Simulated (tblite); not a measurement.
**Geometry relaxation, with input and output: C4H8O3SSi (part 3 of 4)**

Continued. System: C4H8O3SSi. Method: GFN2-xTB geometry optimisation, gas phase (tblite 0.8.0). It belongs to a series of runs on one base structure; here: H on C replaced by OCOCH3.

Geometry of the input (Å):
```
C  2.8582  0.4544  -0.1999
C  1.8572  -0.4271  0.4617
O  2.2186  -1.4661  1.1083
O  0.5281  -0.0648  0.3590
C  -0.5152  -0.8003  0.9456
C  -1.5512  -1.0030  -0.1787
O  -1.5440  0.1664  -0.9484
Si -2.2185  1.3583  0.1050
S  -1.4842  0.4108  1.9264
H  3.1450  -0.0028  -1.1594
H  3.7292  0.4835  0.4930
H  2.4370  1.4874  -0.3587
H  -0.2735  -1.6895  1.5018
H  -2.5299  -1.0079  0.3636
H  -1.3865  -1.8991  -0.7619
H  -3.6651  1.3400  0.0152
H  -1.6121  2.6719  -0.0847
```

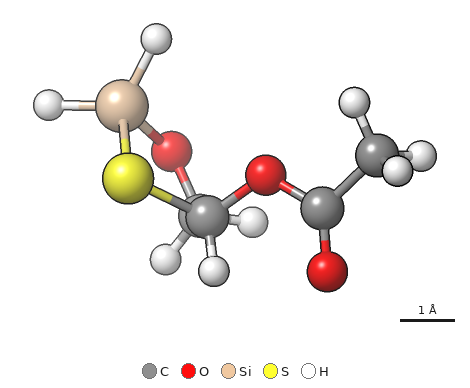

Figure 1. The geometry at step 78 of the log (ball-and-stick view, seen at a tilt).

## Trajectory as extended XYZ, continued
```
17
Properties=species:S:1:pos:R:3:forces:R:3 step=61 energy=-814.02494
C     2.8719    0.3592   -0.1215   -0.0170  -0.0120   0.0060
C     1.7962   -0.4929    0.4899   -0.0090  -0.0180   0.0160
O     1.9636   -1.5454    1.0404    0.0200  -0.0130   0.0000
O     0.5857    0.0732    0.3223    0.0060   0.0030   0.0020
C    -0.5388   -0.5725    0.8894   -0.0130   0.0060  -0.0150
C    -1.4888   -1.0284   -0.2145   -0.0170   0.0150  -0.0260
O    -2.1621    0.0656   -0.7624   -0.0040  -0.0150   0.0120
Si   -2.3511    1.4032    0.1414   -0.0580   0.0210  -0.0080
S    -1.4031    0.6458    1.9177    0.0270  -0.0480   0.0460
H     3.1634   -0.0866   -1.0713    0.0160   0.0250   0.0080
H     3.7391    0.3641    0.5343   -0.0120   0.0040  -0.0260
H     2.5074    1.3680   -0.2891    0.0120  -0.0220  -0.0020
H    -0.2086   -1.4115    1.5094   -0.0030   0.0270   0.0160
H    -2.2129   -1.7395    0.2001    0.0150   0.0430  -0.0030
H    -0.9230   -1.5174   -1.0138    0.0160   0.0090   0.0090
H    -3.7521    1.6227    0.4413    0.0140  -0.0130  -0.0090
H    -1.5938    2.5044   -0.4256    0.0080  -0.0120  -0.0260
17
Properties=species:S:1:pos:R:3:forces:R:3 step=63 energy=-814.02622
C     2.8896    0.3439   -0.1154   -0.0160  -0.0080   0.0020
C     1.7998   -0.5052    0.4753   -0.0230  -0.0010   0.0340
O     1.9473   -1.5732    1.0016    0.0430  -0.0060  -0.0180
O     0.5990    0.0874    0.3278    0.0010  -0.0100  -0.0050
C    -0.5317   -0.5519    0.8907   -0.0180   0.0070  -0.0200
C    -1.4811   -1.0147   -0.2118   -0.0130   0.0070  -0.0180
O    -2.1614    0.0714   -0.7657    0.0180  -0.0100   0.0310
Si   -2.3800    1.4018    0.1421   -0.0610   0.0300   0.0010
S    -1.3943    0.6717    1.9126    0.0000  -0.0240   0.0020
H     3.1921   -0.0912   -1.0660    0.0090   0.0010  -0.0050
H     3.7492    0.3368    0.5497   -0.0080  -0.0040  -0.0080
H     2.5366    1.3576   -0.2768   -0.0050  -0.0150   0.0040
H    -0.2073   -1.3912    1.5141    0.0010   0.0370   0.0160
H    -2.2024   -1.7249    0.2092    0.0290   0.0230  -0.0150
H    -0.9119   -1.5048   -1.0079    0.0030   0.0010   0.0070
H    -3.7849    1.5798    0.4582    0.0350  -0.0080  -0.0070
H    -1.6654    2.5189   -0.4499    0.0040  -0.0200  -0.0010
17
Properties=species:S:1:pos:R:3:forces:R:3 step=65 energy=-814.02674
C     2.8936    0.3379   -0.1130    0.0060   0.0000  -0.0040
C     1.7995   -0.5095    0.4722    0.0040   0.0030   0.0030
O     1.9426   -1.5828    0.9889    0.0250   0.0000  -0.0110
O     0.6030    0.0918    0.3289    0.0000  -0.0040   0.0060
C    -0.5303   -0.5438    0.8902   -0.0060   0.0010  -0.0050
C    -1.4775   -1.0096   -0.2123    0.0010  -0.0010  -0.0030
O    -2.1656    0.0717   -0.7636    0.0060   0.0080   0.0140
Si   -2.3928    1.4021    0.1424    0.0080  -0.0010   0.0100
S    -1.3927    0.6794    1.9109   -0.0210   0.0070  -0.0210
H     3.2013   -0.0934   -1.0635   -0.0040  -0.0110  -0.0090
H     3.7512    0.3268    0.5543    0.0010  -0.0070   0.0090
H     2.5461    1.3533   -0.2726   -0.0180  -0.0050   0.0040
H    -0.2071   -1.3817    1.5159    0.0000   0.0250   0.0180
H    -2.1929   -1.7237    0.2098    0.0080  -0.0020  -0.0140
H    -0.9035   -1.4961   -1.0071   -0.0110   0.0040  -0.0040
H    -3.7946    1.5713    0.4686   -0.0010  -0.0040  -0.0020
H    -1.6874    2.5183   -0.4621    0.0000  -0.0130   0.0090
17
Properties=species:S:1:pos:R:3:forces:R:3 step=67 energy=-814.02694
C     2.8952    0.3357   -0.1122    0.0070   0.0000  -0.0020
C     1.7996   -0.5109    0.4713    0.0180  -0.0120  -0.0130
O     1.9425   -1.5865    0.9837    0.0010   0.0180  -0.0080
O     0.6042    0.0930    0.3288    0.0140  -0.0030   0.0110
C    -0.5302   -0.5406    0.8895    0.0080   0.0010   0.0110
C    -1.4761   -1.0082   -0.2128    0.0050   0.0010   0.0040
O    -2.1671    0.0719   -0.7618   -0.0040   0.0060  -0.0070
Si   -2.3972    1.4026    0.1428    0.0180  -0.0100  -0.0030
S    -1.3929    0.6832    1.9087   -0.0130   0.0100   0.0010
H     3.2037   -0.0954   -1.0629   -0.0080  -0.0040   0.0010
H     3.7518    0.3229    0.5565   -0.0020  -0.0040   0.0030
H     2.5478    1.3514   -0.2705   -0.0110  -0.0030   0.0000
H    -0.2067   -1.3757    1.5182   -0.0030   0.0060   0.0180
H    -2.1885   -1.7251    0.2089   -0.0040  -0.0060  -0.0110
H    -0.9005   -1.4928   -1.0076   -0.0120   0.0080  -0.0090
H    -3.7980    1.5682    0.4727   -0.0120  -0.0010  -0.0030
H    -1.6944    2.5182   -0.4653   -0.0010  -0.0060   0.0080
17
Properties=species:S:1:pos:R:3:forces:R:3 step=70 energy=-814.02715
C     2.9003    0.3317   -0.1111   -0.0050   0.0010  -0.0020
C     1.8021   -0.5144    0.4669   -0.0020  -0.0040  -0.0010
O     1.9410   -1.5936    0.9724   -0.0020  -0.0040   0.0000
O     0.6089    0.0961    0.3310    0.0030   0.0000   0.0050
C    -0.5280   -0.5347    0.8901    0.0030   0.0020   0.0090
C    -1.4739   -1.0045   -0.2121    0.0040   0.0020   0.0030
O    -2.1666    0.0742   -0.7622    0.0040  -0.0100  -0.0060
Si   -2.4042    1.4024    0.1434   -0.0150  -0.0010  -0.0100
S    -1.3923    0.6916    1.9063    0.0060   0.0000   0.0110
H     3.2097   -0.0978   -1.0622    0.0010   0.0010   0.0010
H     3.7542    0.3153    0.5612   -0.0030   0.0010  -0.0080
H     2.5522    1.3475   -0.2667    0.0040   0.0010  -0.0030
H    -0.2065   -1.3669    1.5234   -0.0050  -0.0060   0.0100
H    -2.1858   -1.7226    0.2090    0.0040   0.0010  -0.0050
H    -0.8995   -1.4888   -1.0079    0.0000   0.0070  -0.0050
H    -3.8067    1.5553    0.4757    0.0010   0.0040  -0.0040
H    -1.7119    2.5213   -0.4692    0.0030   0.0040   0.0060
17
Properties=species:S:1:pos:R:3:forces:R:3 step=72 energy=-814.02720
C     2.9014    0.3307   -0.1109   -0.0030  -0.0010  -0.0030
C     1.8025   -0.5154    0.4656   -0.0070   0.0040   0.0060
O     1.9402   -1.5953    0.9694    0.0000  -0.0120   0.0010
O     0.6102    0.0972    0.3320   -0.0060   0.0020   0.0070
C    -0.5272   -0.5328    0.8910   -0.0060  -0.0030   0.0010
C    -1.4727   -1.0036   -0.2118    0.0020  -0.0020  -0.0010
O    -2.1676    0.0736   -0.7622    0.0050  -0.0040   0.0030
Si   -2.4071    1.4019    0.1427   -0.0030  -0.0020   0.0000
S    -1.3924    0.6937    1.9064    0.0020   0.0020  -0.0050
H     3.2114   -0.0988   -1.0616    0.0030   0.0000  -0.0060
H     3.7546    0.3130    0.5620    0.0020   0.0030  -0.0040
H     2.5542    1.3468   -0.2662    0.0020   0.0010  -0.0030
H    -0.2068   -1.3649    1.5253   -0.0030  -0.0010   0.0040
H    -2.1837   -1.7232    0.2082    0.0050   0.0010   0.0000
H    -0.8986   -1.4862   -1.0087    0.0070   0.0050   0.0010
H    -3.8091    1.5540    0.4772   -0.0010   0.0020  -0.0050
H    -1.7162    2.5214   -0.4706    0.0010   0.0030   0.0060
17
Properties=species:S:1:pos:R:3:forces:R:3 step=74 energy=-814.02725
C     2.9003    0.3308   -0.1115    0.0010  -0.0030  -0.0020
C     1.8020   -0.5154    0.4663    0.0000   0.0020   0.0030
O     1.9405   -1.5953    0.9703   -0.0030  -0.0050  -0.0020
O     0.6098    0.0970    0.3330   -0.0040   0.0020   0.0090
C    -0.5277   -0.5330    0.8919   -0.0050  -0.0050  -0.0010
C    -1.4720   -1.0039   -0.2120    0.0000  -0.0030  -0.0020
O    -2.1690    0.0723   -0.7615    0.0000   0.0050   0.0050
Si   -2.4075    1.4016    0.1422    0.0110  -0.0010   0.0060
S    -1.3930    0.6935    1.9067   -0.0050   0.0050  -0.0080
H     3.2105   -0.0992   -1.0619   -0.0010   0.0020  -0.0060
H     3.7540    0.3136    0.5607    0.0030   0.0030  -0.0010
H     2.5532    1.3470   -0.2669    0.0010  -0.0010  -0.0040
H    -0.2075   -1.3647    1.5271   -0.0030   0.0000  -0.0010
H    -2.1816   -1.7254    0.2065    0.0020  -0.0030   0.0020
H    -0.8972   -1.4838   -1.0102    0.0110   0.0020   0.0060
H    -3.8087    1.5572    0.4773   -0.0040   0.0000  -0.0070
H    -1.7130    2.5197   -0.4700   -0.0030   0.0010   0.0060
17
Properties=species:S:1:pos:R:3:forces:R:3 step=76 energy=-814.02731
C     2.8994    0.3306   -0.1123    0.0010  -0.0030   0.0010
C     1.8017   -0.5159    0.4672    0.0060  -0.0050  -0.0010
O     1.9406   -1.5961    0.9708   -0.0040   0.0100  -0.0080
O     0.6095    0.0967    0.3352    0.0030   0.0000   0.0050
C    -0.5284   -0.5335    0.8930    0.0020   0.0000   0.0010
C    -1.4713   -1.0043   -0.2124    0.0010   0.0010   0.0010
O    -2.1691    0.0718   -0.7611   -0.0030   0.0070   0.0030
Si   -2.4072    1.4013    0.1422    0.0070   0.0050   0.0020
S    -1.3934    0.6940    1.9065   -0.0080   0.0000   0.0020
H     3.2097   -0.0990   -1.0631   -0.0070   0.0000   0.0010
H     3.7539    0.3150    0.5590    0.0000   0.0000  -0.0010
H     2.5515    1.3466   -0.2677    0.0000  -0.0040  -0.0040
H    -0.2089   -1.3645    1.5294   -0.0040  -0.0020  -0.0060
H    -2.1805   -1.7268    0.2050    0.0010  -0.0060  -0.0010
H    -0.8952   -1.4816   -1.0111    0.0110  -0.0040   0.0090
H    -3.8087    1.5586    0.4759    0.0000  -0.0020  -0.0080
H    -1.7105    2.5191   -0.4685   -0.0040   0.0020   0.0030
17
Properties=species:S:1:pos:R:3:forces:R:3 step=78 energy=-814.02737
C     2.9006    0.3287   -0.1126   -0.0020   0.0010   0.0020
C     1.8021   -0.5176    0.4663    0.0020  -0.0050  -0.0040
O     1.9391   -1.5999    0.9660    0.0010   0.0100  -0.0080
O     0.6109    0.0979    0.3386    0.0050   0.0010  -0.0030
C    -0.5283   -0.5320    0.8944    0.0040   0.0090   0.0050
C    -1.4698   -1.0031   -0.2121    0.0030   0.0060   0.0050
O    -2.1678    0.0727   -0.7613    0.0000  -0.0010   0.0010
Si   -2.4094    1.4014    0.1421   -0.0070   0.0070  -0.0010
S    -1.3934    0.6978    1.9056   -0.0060  -0.0090   0.0130
H     3.2114   -0.0994   -1.0639   -0.0070  -0.0050   0.0060
H     3.7549    0.3134    0.5592   -0.0030  -0.0040  -0.0020
H     2.5532    1.3449   -0.2677   -0.0030  -0.0030  -0.0010
H    -0.2104   -1.3626    1.5321   -0.0030  -0.0020  -0.0070
H    -2.1788   -1.7262    0.2047    0.0040  -0.0040  -0.0050
H    -0.8920   -1.4795   -1.0102    0.0070  -0.0050   0.0100
H    -3.8120    1.5539    0.4747    0.0050  -0.0010  -0.0070
H    -1.7172    2.5217   -0.4680    0.0000   0.0060  -0.0010
17
Properties=species:S:1:pos:R:3:forces:R:3 step=80 energy=-814.02746
C     2.9035    0.3252   -0.1123   -0.0030   0.0050  -0.0020
C     1.8028   -0.5202    0.4635   -0.0060   0.0060  -0.0040
O     1.9361   -1.6062    0.9556    0.0060  -0.0080   0.0000
O     0.6138    0.1010    0.3433    0.0000   0.0080  -0.0070
C    -0.5273   -0.5276    0.8967    0.0000   0.0120   0.0040
C    -1.4667   -1.0003   -0.2111    0.0040   0.0050   0.0050
O    -2.1671    0.0736   -0.7609    0.0060  -0.0070  -0.0030
Si   -2.4153    1.4016    0.1416   -0.0070  -0.0020   0.0020
S    -1.3940    0.7042    1.9045   -0.0020  -0.0140   0.0150
H     3.2149   -0.1018   -1.0637   -0.0020  -0.0120   0.0020
H     3.7567    0.3082    0.5607   -0.0020  -0.0070  -0.0020
H     2.5584    1.3421   -0.2674   -0.0090   0.0020   0.0030
H    -0.2125   -1.3586    1.5355    0.0030   0.0030  -0.0030
H    -2.1740   -1.7260    0.2044    0.0030   0.0020  -0.0050
H    -0.8859   -1.4756   -1.0078    0.0030   0.0000   0.0060
H    -3.8186    1.5459    0.4740    0.0010   0.0000  -0.0050
H    -1.7316    2.5266   -0.4688    0.0050   0.0080  -0.0050
17
Properties=species:S:1:pos:R:3:forces:R:3 step=83 energy=-814.02761
C     2.9030    0.3233   -0.1140   -0.0020  -0.0010  -0.0050
C     1.8022   -0.5214    0.4623   -0.0050   0.0120   0.0010
O     1.9349   -1.6099    0.9487   -0.0040  -0.0160   0.0040
O     0.6149    0.1041    0.3494   -0.0070   0.0130   0.0050
C    -0.5276   -0.5240    0.9010   -0.0010  -0.0040  -0.0030
C    -1.4624   -0.9982   -0.2099    0.0010  -0.0050  -0.0020
O    -2.1678    0.0725   -0.7589    0.0050   0.0060  -0.0060
Si   -2.4182    1.4018    0.1415    0.0130  -0.0070   0.0030
S    -1.3986    0.7052    1.9070   -0.0060  -0.0020   0.0030
H     3.2134   -0.1060   -1.0646    0.0000  -0.0060  -0.0030
H     3.7567    0.3057    0.5583   -0.0030  -0.0030   0.0010
H     2.5581    1.3402   -0.2696   -0.0040   0.0030   0.0010
H    -0.2161   -1.3563    1.5395    0.0170   0.0060   0.0020
H    -2.1663   -1.7298    0.2004   -0.0060   0.0010   0.0050
H    -0.8763   -1.4694   -1.0051    0.0040   0.0050  -0.0040
H    -3.8225    1.5456    0.4682   -0.0070  -0.0020   0.0000
H    -1.7342    2.5287   -0.4662    0.0030  -0.0020  -0.0030
17
Properties=species:S:1:pos:R:3:forces:R:3 step=85 energy=-814.02770
C     2.8992    0.3249   -0.1166   -0.0040  -0.0040   0.0010
C     1.8012   -0.5204    0.4645   -0.0020  -0.0040   0.0040
O     1.9367   -1.6079    0.9530   -0.0120   0.0090  -0.0070
O     0.6129    0.1038    0.3525   -0.0010   0.0040   0.0110
C    -0.5291   -0.5263    0.9032    0.0030  -0.0050   0.0010
C    -1.4617   -0.9993   -0.2099    0.0020  -0.0030  -0.0020
O    -2.1658    0.0723   -0.7589    0.0060   0.0100  -0.0020
Si   -2.4133    1.4017    0.1422    0.0040   0.0030  -0.0030
S    -1.4025    0.6998    1.9107   -0.0070   0.0020  -0.0030
H     3.2082   -0.1065   -1.0670   -0.0050   0.0010   0.0010
H     3.7550    0.3101    0.5534   -0.0070   0.0000  -0.0010
H     2.5508    1.3406   -0.2727    0.0050  -0.0020  -0.0030
H    -0.2172   -1.3589    1.5408    0.0200   0.0030   0.0020
H    -2.1668   -1.7313    0.1975   -0.0050  -0.0010   0.0060
H    -0.8733   -1.4687   -1.0042    0.0030  -0.0010  -0.0080
H    -3.8192    1.5507    0.4607    0.0010  -0.0030   0.0020
H    -1.7224    2.5273   -0.4612    0.0010  -0.0080   0.0010
17
Properties=species:S:1:pos:R:3:forces:R:3 step=87 energy=-814.02780
C     2.8970    0.3248   -0.1188   -0.0060  -0.0020   0.0060
C     1.8005   -0.5205    0.4655   -0.0050  -0.0150   0.0030
O     1.9367   -1.6088    0.9524   -0.0160   0.0260  -0.0140
O     0.6123    0.1051    0.3574    0.0050  -0.0050   0.0080
C    -0.5296   -0.5274    0.9058    0.0020   0.0030   0.0070
C    -1.4602   -0.9993   -0.2096    0.0060   0.0040   0.0020
O    -2.1602    0.0742   -0.7605    0.0100   0.0010   0.0020
Si   -2.4105    1.4017    0.1425   -0.0150   0.0080  -0.0050
S    -1.4061    0.6972    1.9133   -0.0030  -0.0040  -0.0070
H     3.2052   -0.1071   -1.0693   -0.0080   0.0030   0.0060
H     3.7537    0.3120    0.5502   -0.0060   0.0000  -0.0020
H     2.5464    1.3399   -0.2748    0.0090  -0.0040  -0.0060
H    -0.2163   -1.3598    1.5432    0.0110   0.0010  -0.0010
H    -2.1682   -1.7295    0.1964    0.0030   0.0000   0.0000
H    -0.8699   -1.4688   -1.0025   -0.0020  -0.0070  -0.0060
H    -3.8186    1.5495    0.4542    0.0110  -0.0030   0.0040
H    -1.7191    2.5286   -0.4574    0.0040  -0.0060   0.0010
17
Properties=species:S:1:pos:R:3:forces:R:3 step=89 energy=-814.02797
C     2.8965    0.3211   -0.1208   -0.0020   0.0030   0.0060
C     1.7988   -0.5221    0.4632   -0.0070  -0.0110  -0.0010
O     1.9315   -1.6156    0.9393   -0.0180   0.0220  -0.0120
O     0.6139    0.1117    0.3685    0.0070  -0.0040   0.0010
C    -0.5286   -0.5237    0.9118   -0.0020   0.0120   0.0050
C    -1.4541   -0.9963   -0.2080    0.0070   0.0080   0.0030
O    -2.1510    0.0776   -0.7625    0.0110  -0.0090   0.0020
Si   -2.4143    1.4016    0.1417   -0.0160   0.0000   0.0010
S    -1.4128    0.6990    1.9153    0.0030  -0.0100  -0.0060
H     3.2046   -0.1121   -1.0707   -0.0060   0.0020   0.0040
H     3.7524    0.3070    0.5488    0.0010   0.0000   0.0000
H     2.5483    1.3369   -0.2772    0.0060  -0.0010  -0.0060
H    -0.2132   -1.3558    1.5489   -0.0100   0.0040   0.0000
H    -2.1642   -1.7259    0.1958    0.0100   0.0020  -0.0080
H    -0.8600   -1.4651   -0.9987   -0.0080  -0.0110   0.0020
H    -3.8249    1.5398    0.4473    0.0120  -0.0040   0.0070
H    -1.7299    2.5341   -0.4547    0.0100  -0.0030   0.0000
17
Properties=species:S:1:pos:R:3:forces:R:3 step=91 energy=-814.02809
C     2.8979    0.3172   -0.1210    0.0050   0.0010   0.0000
C     1.7970   -0.5235    0.4597   -0.0030   0.0010   0.0010
O     1.9249   -1.6218    0.9257   -0.0170   0.0050  -0.0060
O     0.6162    0.1184    0.3759    0.0020   0.0070  -0.0020
C    -0.5273   -0.5179    0.9159   -0.0020   0.0050  -0.0050
C    -1.4482   -0.9930   -0.2066    0.0010  -0.0010  -0.0010
O    -2.1483    0.0781   -0.7621    0.0040  -0.0010  -0.0030
Si   -2.4215    1.4011    0.1409    0.0080  -0.0080   0.0040
S    -1.4171    0.7029    1.9154    0.0000  -0.0020   0.0020
H     3.2061   -0.1176   -1.0700    0.0010   0.0030  -0.0030
H     3.7524    0.2996    0.5501    0.0050   0.0010   0.0030
H     2.5544    1.3343   -0.2782    0.0010   0.0010  -0.0030
H    -0.2115   -1.3500    1.5530   -0.0180   0.0080   0.0050
H    -2.1561   -1.7259    0.1951    0.0040   0.0000  -0.0060
H    -0.8513   -1.4594   -0.9967   -0.0040  -0.0080   0.0060
H    -3.8324    1.5324    0.4460    0.0040  -0.0050   0.0080
H    -1.7423    2.5371   -0.4553    0.0070  -0.0070   0.0020
17
Properties=species:S:1:pos:R:3:forces:R:3 step=93 energy=-814.02818
C     2.8986    0.3147   -0.1214    0.0050  -0.0020  -0.0040
C     1.7952   -0.5239    0.4576    0.0020   0.0090   0.0030
O     1.9187   -1.6255    0.9169   -0.0070  -0.0080  -0.0040
O     0.6174    0.1237    0.3812   -0.0060   0.0130  -0.0020
C    -0.5269   -0.5135    0.9187    0.0000  -0.0040  -0.0090
C    -1.4438   -0.9908   -0.2059   -0.0050  -0.0080  -0.0060
O    -2.1474    0.0777   -0.7614   -0.0030   0.0070  -0.0080
Si   -2.4256    1.4002    0.1409    0.0200  -0.0060  -0.0030
S    -1.4204    0.7049    1.9159   -0.0040   0.0090   0.0110
H     3.2062   -0.1212   -1.0699    0.0060   0.0020  -0.0050
H     3.7526    0.2953    0.5504    0.0030   0.0010   0.0020
H     2.5577    1.3324   -0.2796    0.0000   0.0030   0.0020
H    -0.2123   -1.3453    1.5566   -0.0120   0.0060   0.0060
H    -2.1489   -1.7275    0.1931   -0.0040  -0.0010   0.0010
H    -0.8445   -1.4548   -0.9955    0.0040  -0.0040   0.0040
H    -3.8367    1.5286    0.4456    0.0020  -0.0050   0.0070
H    -1.7471    2.5371   -0.4554    0.0020  -0.0100   0.0050
```

The GFN2-xTB geometry optimisation behind this (17 atoms in its input) needed 1.5 s of wall time on one thread of Arm Neoverse N1, with a peak memory of 0.18 GiB. The host was shared, so the time is rough.
